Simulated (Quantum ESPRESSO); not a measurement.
# Bands by layer and vacuum level of an H-terminated C(111) film of 8 planes

Aim: the bands that angle-resolved photoemission would see on an H-terminated C(111) film of 8 planes, and the vacuum level.

Calculated with Quantum ESPRESSO 7.5; DFT, PBEsol, plane waves, ultrasoft GBRV pseudopotentials, scalar-relativistic.

**1. The structure**

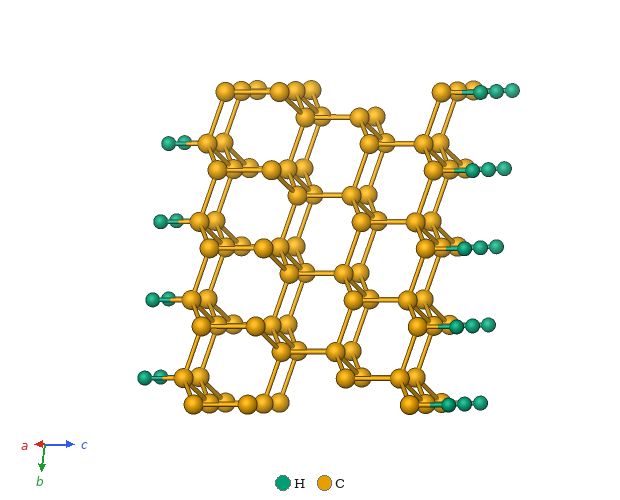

The cell as given, from the side, with the c axis across the page (hydrogen teal, carbon orange). 2×4×1 cells are drawn. Some periodic images of atoms are drawn too.

The cell holds 10 atoms: 2 H and 8 C. Cell: a = 2.522 Å, b = 2.522 Å, c = 22.913 Å, α = 90.0°, β = 90.0°, γ = 60.0°. It derives from C. How the cell was made: hydrogen film; 8 atomic planes, hydrogen on both faces; atomic planes: 8. Regions: L1, 1 atom (1 H); L2, 1 atom (1 C); L3, 1 atom (1 C); mid, 4 atoms (4 C); rest, 3 atoms (2 C and 1 H). Vacuum lies along c.

**2. Relaxation**

Levels and vacuum steps follow bond lengths, so the atoms are relaxed first. 4 atoms are held to stand for the bulk.

Contents of relax.in:

```
&control
  calculation = 'relax'
  prefix = 'pes'
  outdir = './tmp'
  pseudo_dir = './pp'
  tprnfor = .true.
  nstep = 45
  forc_conv_thr = 0.00117
/
&system
  ibrav = 0
  nat = 10
  ntyp = 2
  ecutwfc = 40.0
  ecutrho = 200.0
  occupations = 'smearing'
  nbnd = 27
  smearing = 'fd'
  degauss = 0.00147
/
&electrons
  conv_thr = 6e-08
  mixing_beta = 0.3
  electron_maxstep = 120
  mixing_mode = 'local-TF'
/
&ions
/
ATOMIC_SPECIES
H 1.0080 h_pbesol_v1.4.uspp.F.UPF
C 12.0110 c_pbesol_v1.2.uspp.F.UPF
CELL_PARAMETERS angstrom
 2.522249889 0.000000000 0.000000000
 1.261124944 2.184332478 0.000000000
 0.000000000 0.000000000 22.913077333
ATOMIC_POSITIONS crystal
H 0.000000000 0.000000000 0.694497605
C 0.000000000 0.000000000 0.646053654
C 0.666666667 0.666666667 0.623583861
C 0.666666667 0.666666667 0.556174482 0 0 0
C 0.333333333 0.333333333 0.533704689 0 0 0
C 0.333333333 0.333333333 0.466295311 0 0 0
C 0.000000000 0.000000000 0.443825518 0 0 0
C 0.000000000 0.000000000 0.376416139
C 0.666666667 0.666666667 0.353946346
H 0.666666667 0.666666667 0.305502395
K_POINTS automatic
12 12 1 0 0 0
```

Launch:

```
$ OMP_NUM_THREADS=1 mpirun -n 4 pw.x -nk 4 -in relax.in > relax.out
```

What it wrote:

```text
Program PWSCF v.7.5 starts

     This program is part of the open-source Quantum ESPRESSO suite
     for quantum simulation of materials; please cite
         "P. Giannozzi et al., J. Phys.:Condens. Matter 21 395502 (2009);
         "P. Giannozzi et al., J. Phys.:Condens. Matter 29 465901 (2017);
         "P. Giannozzi et al., J. Chem. Phys. 152 154105 (2020);
          URL
     in publications or presentations arising from this work. More details at

     Parallel version (MPI & OpenMP), running on       4 processor cores
     Number of MPI processes:                 4
     Threads/MPI process:                     1

     MPI processes distributed on     1 nodes
     521576 MiB available memory on the printing compute node when the environment starts

     Current dimensions of program PWSCF are:
     Max number of different atomic species (ntypx) = 10
     Max number of k-points (npk) =  40000
     Max angular momentum in pseudopotentials (lmaxx) =  4
     Message from routine setup:
     using ibrav=0 with symmetry is DISCOURAGED, use correct ibrav instead

     K-points division:     npool     =       4
     Subspace diagonalization in iterative solution of the eigenvalue problem:
     a serial algorithm will be used

     G-vector sticks info
     --------------------
     sticks:   dense  smooth     PW     G-vecs:    dense   smooth      PW
     Sum         313     253     85                40839    29287    5765

     Using Slab Decomposition

     bravais-lattice index     =            0
     lattice parameter (alat)  =       4.7664  a.u.
     unit-cell volume          =     851.8966 (a.u.)^3
     number of atoms/cell      =           10
     number of atomic types    =            2
     number of electrons       =        34.00
     number of Kohn-Sham states=           27
     kinetic-energy cutoff     =      40.0000  Ry
     charge density cutoff     =     200.0000  Ry
     scf convergence threshold =      6.0E-08
     mixing beta               =       0.3000
     number of iterations used =            8  local-TF  mixing
     energy convergence thresh.=      1.0E-04
     force convergence thresh. =      1.2E-03
     Exchange-correlation= SLA  PW   PSX  PSC
                           (   1   4  10   8   0   0   0)
     nstep                     =           45

     celldm(1)=   4.766362  celldm(2)=   0.000000  celldm(3)=   0.000000
     celldm(4)=   0.000000  celldm(5)=   0.000000  celldm(6)=   0.000000

     crystal axes: (cart. coord. in units of alat)
               a(1) = (   1.000000   0.000000   0.000000 )
               a(2) = (   0.500000   0.866025   0.000000 )
               a(3) = (   0.000000   0.000000   9.084380 )

     reciprocal axes: (cart. coord. in units 2 pi/alat)
               b(1) = (  1.000000 -0.577350  0.000000 )
               b(2) = (  0.000000  1.154701  0.000000 )
               b(3) = (  0.000000  0.000000  0.110079 )

     PseudoPot. # 1 for H  read from file:
     ./pp/h_pbesol_v1.4.uspp.F.UPF
     Pseudo is Ultrasoft, Zval =  1.0
     Generated by new atomic code, or converted to UPF format
     Using radial grid of  615 points,  2 beta functions with:
                l(1) =   0
                l(2) =   0
     Q(r) pseudized with  8 coefficients,  rinner =    0.700

     PseudoPot. # 2 for C  read from file:
     ./pp/c_pbesol_v1.2.uspp.F.UPF
     Pseudo is Ultrasoft + core correction, Zval =  4.0
     Generated by new atomic code, or converted to UPF format
     Using radial grid of  721 points,  4 beta functions with:
                l(1) =   0
                l(2) =   0
                l(3) =   1
                l(4) =   1
     Q(r) pseudized with  8 coefficients,  rinner =    1.100   1.100   1.100

     atomic species   valence    mass     pseudopotential
     H                 1.00     1.00800     H ( 1.00)
     C                 4.00    12.01100     C ( 1.00)

     12 Sym. Ops., with inversion, found ( 6 have fractional translation)

   Cartesian axes

     site n.     atom                  positions (alat units)
         1        H      tau(   1) = (   0.0000000   0.0000000   6.3090804  )
         2        C      tau(   2) = (   0.0000000   0.0000000   5.8689971  )
         3        C      tau(   3) = (   1.0000000   0.5773503   5.6648730  )
         4        C      tau(   4) = (   1.0000000   0.5773503   5.0525005  )
         5        C      tau(   5) = (   0.5000000   0.2886751   4.8483764  )
         6        C      tau(   6) = (   0.5000000   0.2886751   4.2360040  )
         7        C      tau(   7) = (   0.0000000   0.0000000   4.0318798  )
         8        C      tau(   8) = (   0.0000000   0.0000000   3.4195074  )
         9        C      tau(   9) = (   1.0000000   0.5773503   3.2153832  )
        10        H      tau(  10) = (   1.0000000   0.5773503   2.7753000  )

     number of k points=    19  Fermi-Dirac smearing, width (Ry)=  0.0015
                       cart. coord. in units 2pi/alat
        k(    1) = (   0.0000000   0.0000000   0.0000000), wk =   0.0138889
        k(    2) = (   0.0000000   0.0962250   0.0000000), wk =   0.0833333
        k(    3) = (   0.0000000   0.1924501   0.0000000), wk =   0.0833333
        k(    4) = (   0.0000000   0.2886751   0.0000000), wk =   0.0833333
        k(    5) = (   0.0000000   0.3849002   0.0000000), wk =   0.0833333
        k(    6) = (   0.0000000   0.4811252   0.0000000), wk =   0.0833333
        k(    7) = (   0.0000000  -0.5773503   0.0000000), wk =   0.0416667
        k(    8) = (   0.0833333   0.1443376   0.0000000), wk =   0.0833333
        k(    9) = (   0.0833333   0.2405626   0.0000000), wk =   0.1666667
        k(   10) = (   0.0833333   0.3367877   0.0000000), wk =   0.1666667
        k(   11) = (   0.0833333   0.4330127   0.0000000), wk =   0.1666667
        k(   12) = (   0.0833333  -0.6254628   0.0000000), wk =   0.1666667
        k(   13) = (   0.1666667   0.2886751   0.0000000), wk =   0.0833333
        k(   14) = (   0.1666667   0.3849002   0.0000000), wk =   0.1666667
        k(   15) = (   0.1666667  -0.6735753   0.0000000), wk =   0.1666667
        k(   16) = (   0.1666667  -0.5773503   0.0000000), wk =   0.0833333
        k(   17) = (   0.2500000  -0.7216878   0.0000000), wk =   0.0833333
        k(   18) = (   0.2500000  -0.6254628   0.0000000), wk =   0.1666667
        k(   19) = (   0.3333333  -0.5773503   0.0000000), wk =   0.0277778

     Dense  grid:    40839 G-vectors     FFT dimensions: (  24,  24, 200)

     Smooth grid:    29287 G-vectors     FFT dimensions: (  24,  24, 180)

     Estimated max dynamical RAM per process >      57.09 MB

[...]
Davidson diagonalization with overlap
     ethr =  1.27E-09,  avg # of iterations =  1.1

[...]
total cpu time spent up to now is       85.7 secs

     total energy              =     -94.12778988 Ry
     estimated scf accuracy    <       0.00000029 Ry

     iteration #  7     ecut=    40.00 Ry     beta= 0.30
     Davidson diagonalization with overlap
     ethr =  8.62E-10,  avg # of iterations =  1.9

     negative rho (up, down):  1.536E-04 0.000E+00

     total cpu time spent up to now is       86.5 secs

     total energy              =     -94.12778993 Ry
     estimated scf accuracy    <       0.00000008 Ry

     iteration #  8     ecut=    40.00 Ry     beta= 0.30
     Davidson diagonalization with overlap
     ethr =  2.23E-10,  avg # of iterations =  1.0

     negative rho (up, down):  1.494E-04 0.000E+00

     total cpu time spent up to now is       87.3 secs

     total energy              =     -94.12778992 Ry
     estimated scf accuracy    <       0.00000010 Ry

     iteration #  9     ecut=    40.00 Ry     beta= 0.30
     Davidson diagonalization with overlap
     ethr =  2.23E-10,  avg # of iterations =  1.6

     negative rho (up, down):  1.487E-04 0.000E+00

     total cpu time spent up to now is       88.2 secs

     total energy              =     -94.12778990 Ry
     estimated scf accuracy    <       0.00000004 Ry

     iteration # 10     ecut=    40.00 Ry     beta= 0.30
     Davidson diagonalization with overlap
     ethr =  1.26E-10,  avg # of iterations =  2.1

     negative rho (up, down):  1.499E-04 0.000E+00

     total cpu time spent up to now is       89.1 secs

     total energy              =     -94.12778990 Ry
     estimated scf accuracy    <          2.4E-09 Ry

     iteration # 11     ecut=    40.00 Ry     beta= 0.30
     Davidson diagonalization with overlap
     ethr =  7.06E-12,  avg # of iterations =  2.4

     negative rho (up, down):  1.507E-04 0.000E+00

     total cpu time spent up to now is       90.1 secs

     total energy              =     -94.12778990 Ry
     estimated scf accuracy    <          2.2E-09 Ry

     iteration # 12     ecut=    40.00 Ry     beta= 0.30
     Davidson diagonalization with overlap
     ethr =  6.57E-12,  avg # of iterations =  1.5

     negative rho (up, down):  1.513E-04 0.000E+00

     total cpu time spent up to now is       91.0 secs

     total energy              =     -94.12778990 Ry
     estimated scf accuracy    <          2.6E-09 Ry

     iteration # 13     ecut=    40.00 Ry     beta= 0.30
     Davidson diagonalization with overlap
     ethr =  6.57E-12,  avg # of iterations =  2.0

     negative rho (up, down):  1.534E-04 0.000E+00

     total cpu time spent up to now is       91.7 secs

     End of self-consistent calculation

[...]
k = 0.0000 0.3849 0.0000 (  3644 PWs)   bands (ev):

[...]
k = 0.0000 0.4811 0.0000 (  3644 PWs)   bands (ev):

[...]
k = 0.0000-0.5774 0.0000 (  3664 PWs)   bands (ev):

[...]
k = 0.0833 0.1443 0.0000 (  3625 PWs)   bands (ev):

[...]
k = 0.0833 0.2406 0.0000 (  3613 PWs)   bands (ev):

[...]
k = 0.0833 0.3368 0.0000 (  3636 PWs)   bands (ev):

[...]
k = 0.0833 0.4330 0.0000 (  3645 PWs)   bands (ev):

[...]
k = 0.0833-0.6255 0.0000 (  3654 PWs)   bands (ev):

[...]
11.5271  11.8916  12.4939

          k = 0.1667 0.2887 0.0000 (  3639 PWs)   bands (ev):

[...]
11.0149  12.0357  12.1699

          k = 0.1667 0.3849 0.0000 (  3640 PWs)   bands (ev):

[...]
11.7550  12.0277  12.2737

          k = 0.1667-0.6736 0.0000 (  3646 PWs)   bands (ev):

[...]
12.0099  12.2334  12.3008

          k = 0.1667-0.5774 0.0000 (  3646 PWs)   bands (ev):

[...]
12.1482  12.4887  12.6688

          k = 0.2500-0.7217 0.0000 (  3645 PWs)   bands (ev):

[...]
-5.4700  -5.3237  -4.4413  -4.0087  -4.0082  -3.1085  -2.2447  -1.5436
    -0.5467   8.8011   9.1806   9.8644  10.4460  11.6879  11.7726  11.7996
    11.9810  12.8589  13.5009

          k = 0.2500-0.6255 0.0000 (  3668 PWs)   bands (ev):

   -12.3516 -11.6571 -10.8101  -9.7869  -9.4467  -8.6752  -8.1386  -7.4955
    -6.1167  -5.5535  -5.4165  -4.2370  -3.8291  -2.7942  -2.5389  -1.8269
    -1.3412   8.9801   9.5881  10.1944  10.6241  11.5574  11.8929  12.6437
    13.0353  13.6591  13.8565

          k = 0.3333-0.5774 0.0000 (  3633 PWs)   bands (ev):

   -11.0617 -11.0270 -11.0270  -9.7450  -9.7450  -8.5310  -8.1433  -8.1433
    -6.3681  -5.8686  -5.8686  -5.4275  -2.8645  -2.8645  -2.3935  -2.0774
    -2.0774   9.2192   9.9492   9.9492  10.1446  11.9426  11.9426  13.2293
    13.4089  13.4089  15.3668

     the Fermi energy is     4.9223 ev

!    total energy              =     -94.12778990 Ry
     estimated scf accuracy    <          2.8E-10 Ry
     smearing contrib. (-TS)   =      -0.00000000 Ry
     internal energy E=F+TS    =     -94.12778990 Ry

     The total energy is F=E-TS. E is the sum of the following terms:
     one-electron contribution =   -2023.28159197 Ry
     hartree contribution      =    1023.69473667 Ry
     xc contribution           =     -30.64007424 Ry
     ewald contribution        =     936.09913965 Ry

     convergence has been achieved in  13 iterations

     negative rho (up, down):  1.534E-04 0.000E+00

     Forces acting on atoms (cartesian axes, Ry/au):

[...]
atom    3 type  2   force =     0.00000000    0.00000000    0.00016251
     atom    4 type  2   force =     0.00000000    0.00000000   -0.00586712
     atom    5 type  2   force =    -0.00000000   -0.00000000    0.00016988
     atom    6 type  2   force =    -0.00000000    0.00000000   -0.00016988
     atom    7 type  2   force =     0.00000000    0.00000000    0.00586712
     atom    8 type  2   force =     0.00000000    0.00000000   -0.00016251
     atom    9 type  2   force =     0.00000000    0.00000000    0.00062573
     atom   10 type  1   force =     0.00000000    0.00000000   -0.00044680

     Total force =     0.001111     Total SCF correction =     0.000018
     Energy error            =      3.9E-05 Ry
     Gradient error          =      6.3E-04 Ry/Bohr

     bfgs converged in   7 scf cycles and   6 bfgs steps
     (criteria: energy <  1.0E-04 Ry, force <  1.2E-03 Ry/Bohr)

     End of BFGS Geometry Optimization

     Final energy             =     -94.1277899012 Ry

     File ./tmp/pes.bfgs deleted, as requested
Begin final coordinates

ATOMIC_POSITIONS (crystal)
H                0.0000000000       -0.0000000000        0.6935261713
C               -0.0000000000        0.0000000000        0.6447563102
C                0.6666666670        0.6666666670        0.6236292111
C                0.6666666670        0.6666666670        0.5561744820    0   0   0
C                0.3333333330        0.3333333330        0.5337046890    0   0   0
C                0.3333333330        0.3333333330        0.4662953110    0   0   0
C                0.0000000000        0.0000000000        0.4438255180    0   0   0
C                0.0000000000       -0.0000000000        0.3763707889
C                0.6666666670        0.6666666670        0.3552436898
H                0.6666666670        0.6666666670        0.3064738287
End final coordinates

     XML data file, charge density, pseudopotentials, collected wavefunctions

     Called by init_run:

     Called by electrons:

     Called by c_bands:

     Called by *egterg:

     Called by h_psi:
                                        0.00s GPU  (    1748 calls)

     General routines

     Parallel routines

=------------------------------------------------------------------------------=
   JOB DONE.
=------------------------------------------------------------------------------=
```

Elapsed: 92 s, on 4 MPI ranks of Arm Neoverse V2, shared host.

The steps of the relaxation:

| step | energy less that of the first step (eV) | largest force (eV/Å) |
| --- | --- | --- |
| 1 | 0.0000 | 1.1646 |
| 2 | -0.0161 | 0.6744 |
| 3 | -0.0284 | 0.1481 |
| 4 | -0.0296 | 0.1050 |
| 5 | -0.0308 | 0.1131 |
| 6 | -0.0321 | 0.0824 |
| 7 | -0.0327 | 0.1508 |

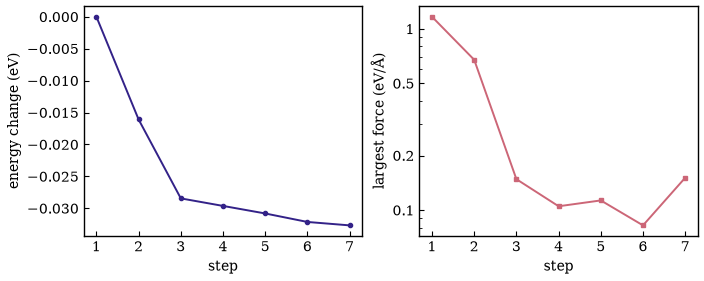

Energy and largest force along the relaxation.

The atoms that moved most (Å):

| atom | dx | dy | dz | length |
| --- | --- | --- | --- | --- |
| C9 | 0.000 | 0.000 | 0.030 | 0.030 |
| C2 | 0.000 | 0.000 | -0.030 | 0.030 |
| H10 | 0.000 | 0.000 | 0.022 | 0.022 |
| H1 | 0.000 | 0.000 | -0.022 | 0.022 |

Numbers from this step:

```yaml
free_energy: -1280.6738 eV
fermi_energy: 4.922 eV
gap_on_the_k_mesh: 2.860 eV
```

The relaxation ends 3.3 meV an atom lower, with a reported largest force of 0.15 eV/Å.

(Continued in part 2 of 3.)

[Logs are printed without paths, hosts, clocks, repeated set-up lines and the standing remarks that a program may print on its own settings, such as how far it seeks lower states.]

[Hosts, paths, dates, database ids (printed as entryN), source tags and the programs' standing remarks are cut or masked in the printed files.]

[Maps of the electrostatic potential energy from the unnamed code leave out the sawtooth potential of an applied field or a dipole correction, so their vacuum need not be flat; work functions include it.]
